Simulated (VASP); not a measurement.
# The band structure of Nb(111)

Nb(111) as a slab 10 Å thick, a = 4.667 Å in the plane. The bands below were computed with PBE in VASP (a plane-wave cutoff of 300 eV and 12 × 12 × 1 k-points). Zero is the Fermi level.

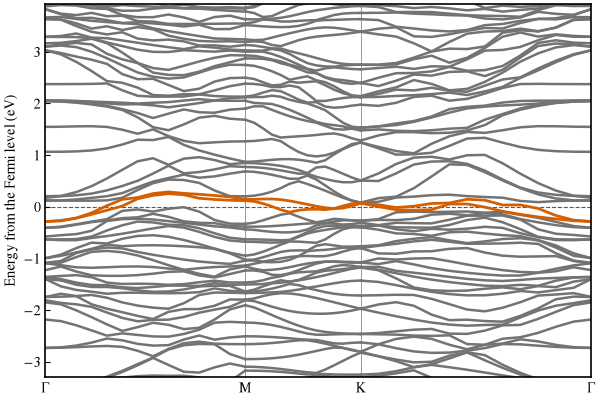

There is no gap: two bands pass through the Fermi level on the path. The lowest of them runs from −0.29 eV at Γ to 0.25 eV between M and Γ (about 38 % of the way from M). Another, higher up, runs from −0.29 eV at Γ to 0.29 eV between M and Γ (about 38 % of the way from M).

Run time: 7.7 min on 4 MPI ranks of AMD EPYC 7R43 (Zen 3), shared host (VASP, SCF, bands and DOS, PBE, Nb, 11 atoms, k-mesh 12×12×1, cutoff 300 eV).
